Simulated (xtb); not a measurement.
**SnHBrCl$_{2}$O: geometry relaxation (part 1 of 3)**

- system: SnHBrCl$_{2}$O
- method: GFN2-xTB (xtb 6.7.1 later snapshot)

The geometry comes from this level: PBE0-D4/def2-TZVP.

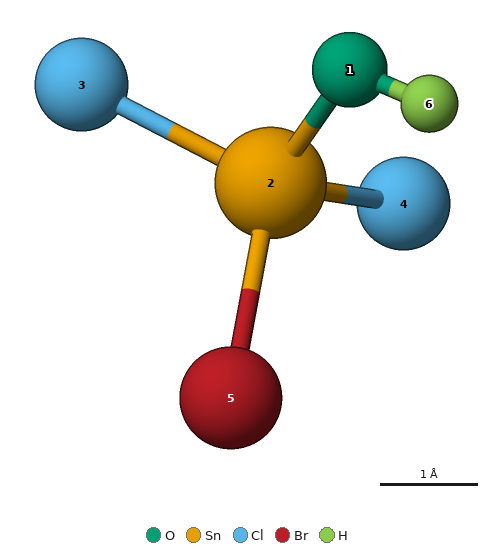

Fig. 1: The structure as given in the input (ball-and-stick view, seen at a tilt; atoms are numbered from 1 in the order of the input). Sticks mark near contacts. Bond lengths as drawn: Br–Sn 2.44 Å, Cl–Sn 2.28 to 2.30 Å, H–O 0.96 Å and O–Sn 1.93 Å.

Input (mol.xyz)
```
6

O     -0.64770     0.38480     1.41480
Sn     0.24740    -0.19520    -0.19820
Cl     2.01220    -1.46870     0.49460
Cl    -1.17820    -1.46640    -1.47750
Br     1.00290     1.71450    -1.52320
H     -1.39450     0.96710     1.24350
```

Launched with:
```bash
xtb mol.xyz --opt vtight | tee mol.out
```

Log
```
* xtb version 6.7.1
   ID    Z sym.   atoms
    1    8 O      1
    2   50 Sn     2
    3   17 Cl     3, 4
    4   35 Br     5
    5    1 H      6

           -------------------------------------------------
          |                Calculation Setup                |
           -------------------------------------------------

          program call               : xtb mol.xyz --opt vtight
          coordinate file            : mol.xyz
          omp threads                :                     1

           -------------------------------------------------
          |                 G F N 2 - x T B                 |
           -------------------------------------------------

      * Hamiltonian:
        H0-scaling (s, p, d)           1.850000    2.230000    2.230000
        zeta-weighting                 0.500000
      * Dispersion:
        s8                             2.700000
        a1                             0.520000
        a2                             5.000000
        s9                             5.000000
      * Repulsion:
        kExp                           1.500000    1.000000
        rExp                           1.000000
      * Coulomb:
        alpha                          2.000000
        third order                    shell-resolved
        anisotropic                    true
        a3                             3.000000
        a5                             4.000000
        cn-shift                       1.200000
        cn-exp                         4.000000
        max-rad                        5.000000

          ...................................................
          :                      SETUP                      :
          :.................................................:
          :  # basis functions                  45          :
          :  # atomic orbitals                  41          :
          :  # shells                           15          :
          :  # electrons                        32          :
          :  max. iterations                   250          :
          :  Hamiltonian                  GFN2-xTB          :
          :  restarted?                      false          :
          :  GBSA solvation                  false          :
          :  PC potential                    false          :
          :  electronic temp.          300.0000000     K    :
          :  accuracy                    1.0000000          :
          :  -> integral cutoff          0.2500000E+02      :
          :  -> integral neglect         0.1000000E-07      :
          :  -> SCF convergence          0.1000000E-05 Eh   :
          :  -> wf. convergence          0.1000000E-03 e    :
          :  Broyden damping             0.4000000          :
          :  net charge                          0          :
          :  unpaired electrons                  0          :
          ...................................................

 iter      E             dE          RMSdq      gap      omega  full diag
   1    -17.2892800 -0.172893E+02  0.173E+01    2.62       0.0  T
   2    -15.5518586  0.173742E+01  0.252E+01    7.54       1.0  T
   3    -19.6805921 -0.412873E+01  0.901E+00    3.35       1.0  T
   4    -19.9615208 -0.280929E+00  0.375E+00    2.82       1.0  T
   5    -19.8876128  0.739080E-01  0.462E+00    2.58       1.0  T
   6    -20.0088537 -0.121241E+00  0.147E+00    2.62       1.0  T
   7    -20.0074036  0.145006E-02  0.104E+00    2.70       1.0  T
   8    -20.0088581 -0.145445E-02  0.825E-01    2.68       1.0  T
   9    -20.0116502 -0.279210E-02  0.374E-01    2.62       1.0  T
  10    -20.0120204 -0.370225E-03  0.192E-01    2.63       1.0  T
  11    -20.0121971 -0.176694E-03  0.437E-02    2.64       1.0  T
  12    -20.0121825  0.146526E-04  0.681E-02    2.64       1.0  T
  13    -20.0121990 -0.164976E-04  0.287E-02    2.64       1.4  T
  14    -20.0122023 -0.329575E-05  0.765E-03    2.64       5.3  T
  15    -20.0122022  0.244772E-07  0.280E-03    2.64      14.6  T
  16    -20.0122022 -0.967799E-08  0.372E-03    2.64      11.0  T
  17    -20.0122023 -0.274055E-07  0.118E-03    2.64      34.5  T
  18    -20.0122023 -0.315037E-08  0.685E-04    2.64      59.6  T
  19    -20.0122023 -0.900435E-09  0.301E-04    2.64     135.6  T

   *** convergence criteria satisfied after 19 iterations ***

         #    Occupation            Energy/Eh            Energy/eV
      -------------------------------------------------------------
         1        2.0000           -1.0844309             -29.5089
       ...           ...                  ...                  ...
        10        2.0000           -0.4868458             -13.2477
        11        2.0000           -0.4722196             -12.8497
        12        2.0000           -0.4706403             -12.8068
        13        2.0000           -0.4684292             -12.7466
        14        2.0000           -0.4653895             -12.6639
        15        2.0000           -0.4551312             -12.3848
        16        2.0000           -0.4538790             -12.3507 (HOMO)
        17                         -0.3568403              -9.7101 (LUMO)
        18                         -0.1200503              -3.2667
        19                         -0.1124481              -3.0599
        20                         -0.0991800              -2.6988
        21                         -0.0420637              -1.1446
       ...                                ...                  ...
        41                          1.0074731              27.4147
      -------------------------------------------------------------
                  HL-Gap            0.0970387 Eh            2.6406 eV
             Fermi-level           -0.4053596 Eh          -11.0304 eV

 SCC (total)                   0 d,  0 h,  0 min,  0.014 sec
 SCC setup                      ...        0 min,  0.000 sec (  0.589%)
 Dispersion                     ...        0 min,  0.000 sec (  0.201%)
 classical contributions        ...        0 min,  0.000 sec (  0.044%)
 integral evaluation            ...        0 min,  0.002 sec ( 11.028%)
 iterations                     ...        0 min,  0.010 sec ( 67.603%)
 molecular gradient             ...        0 min,  0.003 sec ( 19.694%)
 printout                       ...        0 min,  0.000 sec (  0.728%)

         :::::::::::::::::::::::::::::::::::::::::::::::::::::
         ::                     SUMMARY                     ::
         :::::::::::::::::::::::::::::::::::::::::::::::::::::
         :: total energy             -19.986741788660 Eh    ::
         :: gradient norm              0.020444581329 Eh/a0 ::
         :: HOMO-LUMO gap              2.640558462108 eV    ::
         ::.................................................::
         :: SCC energy               -20.012194067646 Eh    ::
         :: -> isotropic ES            0.007658646540 Eh    ::
         :: -> anisotropic ES         -0.001914440516 Eh    ::
         :: -> anisotropic XC         -0.008096770114 Eh    ::
         :: -> dispersion             -0.006602807809 Eh    ::
         :: repulsion energy           0.025452278986 Eh    ::
         :: add. restraining           0.000000000000 Eh    ::
         :: total charge              -0.000000000000 e     ::
         :::::::::::::::::::::::::::::::::::::::::::::::::::::

      -----------------------------------------------------------
     |                   =====================                   |
     |                        A N C O P T                        |
     |                   =====================                   |
     |               Approximate Normal Coordinate               |
     |                Rational Function Optimizer                |
      -----------------------------------------------------------

          ...................................................
          :                      SETUP                      :
          :.................................................:
          :   optimization level         verytight          :
          :   max. optcycles                   200          :
          :   ANC micro-cycles                  20          :
          :   degrees of freedom                12          :
          :.................................................:
          :   RF solver                   davidson          :
          :   write xtbopt.log                true          :
          :   linear?                        false          :
          :   energy convergence         0.1000000E-06 Eh   :
          :   grad. convergence          0.2000000E-03 Eh/α :
          :   maximum RF displ.          1.0000000          :
          :   Hlow (freq-cutoff)         0.1000000E-01      :
          :   Hmax (freq-cutoff)         5.0000000          :
          :   S6 in model hess.         20.0000000          :
          ...................................................

generating ANC from exact Hessian ...
Using Lindh-Hessian (1995)
 Shifting diagonal of input Hessian by    9.1698969826459441E-003
 Lowest  eigenvalues of input Hessian
    0.000000    0.000000    0.000000    0.000000    0.000000    0.000000
    0.010000    0.010091    0.010751    0.011042    0.011863    0.012796
    0.050744    0.073748    0.111781    0.147652    0.497731    1.278159
 Highest eigenvalues
    0.050744    0.073748    0.111781    0.147652    0.497731    1.278159

........................................................................
.............................. CYCLE    1 ..............................
........................................................................

 iter      E             dE          RMSdq      gap      omega  full diag
   1    -20.0122023 -0.200122E+02  0.209E-05    2.64       0.0  T
   2    -20.0122023  0.117595E-11  0.228E-05    2.64    1794.5  T
   3    -20.0122023 -0.207478E-11  0.111E-05    2.64    3669.1  T
     SCC iter.                  ...        0 min,  0.002 sec
     gradient                   ...        0 min,  0.003 sec
 * total energy  :   -19.9867418 Eh     change       -0.4000640E-09 Eh
   gradient norm :     0.0204442 Eh/α   predicted     0.0000000E+00 (-100.00%)
   displ. norm   :     0.2949506 α      lambda       -0.4302816E-02
   maximum displ.:     0.2041895 α      in ANC's #7, #3, #9, ...

........................................................................
.............................. CYCLE    2 ..............................
........................................................................

 iter      E             dE          RMSdq      gap      omega  full diag
   1    -20.0071747 -0.200072E+02  0.217E+00    2.24       0.0  T
   2    -20.0094592 -0.228448E-02  0.978E-01    1.94       1.0  T
   3    -20.0096729 -0.213737E-03  0.569E-01    2.02       1.0  T
   4    -20.0093320  0.340963E-03  0.355E-01    2.00       1.0  T
   5    -20.0095657 -0.233715E-03  0.433E-01    2.02       1.0  T
   6    -20.0098269 -0.261187E-03  0.291E-01    2.02       1.0  T
   7    -20.0098011  0.257289E-04  0.193E-01    2.01       1.0  T
   8    -20.0098841 -0.830034E-04  0.309E-02    2.00       1.3  T
   9    -20.0098857 -0.160638E-05  0.177E-02    2.00       2.3  T
  10    -20.0098861 -0.304719E-06  0.154E-02    2.00       2.6  T
  11    -20.0098864 -0.353264E-06  0.702E-03    2.00       5.8  T
  12    -20.0098865 -0.550375E-07  0.919E-04    2.00      44.4  T
  13    -20.0098865 -0.320689E-09  0.540E-04    2.00      75.6  T
     SCC iter.                  ...        0 min,  0.006 sec
     gradient                   ...        0 min,  0.003 sec
 * total energy  :   -19.9864751 Eh     change        0.2667014E-03 Eh
   gradient norm :     0.0237331 Eh/α   predicted    -0.2338570E-02 (-976.85%)
   displ. norm   :     0.1378807 α      lambda       -0.2644443E-02
   maximum displ.:     0.0749957 α      in ANC's #8, #7, #9, ...

........................................................................
.............................. CYCLE    3 ..............................
........................................................................

 iter      E             dE          RMSdq      gap      omega  full diag
   1    -20.0104834 -0.200105E+02  0.141E+00    2.11       0.0  T
   2    -20.0114118 -0.928353E-03  0.637E-01    2.32       1.0  T
   3    -20.0115740 -0.162195E-03  0.390E-01    2.26       1.0  T
   4    -20.0113661  0.207858E-03  0.198E-01    2.26       1.0  T
   5    -20.0115104 -0.144262E-03  0.309E-01    2.25       1.0  T
   6    -20.0116771 -0.166704E-03  0.174E-01    2.26       1.0  T
   7    -20.0117022 -0.250843E-04  0.404E-02    2.26       1.0  T
   8    -20.0117052 -0.300669E-05  0.198E-02    2.26       2.1  T
   9    -20.0117057 -0.515920E-06  0.900E-03    2.26       4.5  T
  10    -20.0117058 -0.971890E-07  0.563E-03    2.26       7.2  T
  11    -20.0117058 -0.370099E-08  0.385E-03    2.26      10.6  T
  12    -20.0117058 -0.171652E-07  0.435E-04    2.26      93.8  T
  13    -20.0117058 -0.109555E-09  0.223E-04    2.26     183.0  T
     SCC iter.                  ...        0 min,  0.006 sec
     gradient                   ...        0 min,  0.003 sec
 * total energy  :   -19.9879543 Eh     change       -0.1479188E-02 Eh
   gradient norm :     0.0044736 Eh/α   predicted    -0.1347359E-02 (  -8.91%)
   displ. norm   :     0.0955586 α      lambda       -0.1783175E-03
   maximum displ.:     0.0702060 α      in ANC's #3, #6, #4, ...

........................................................................
.............................. CYCLE    4 ..............................
........................................................................
```

Run time: the xtb run behind this (6 atoms in its input) took 0.17 s on one thread of Arm Neoverse N1. The host was shared, so the time is rough.
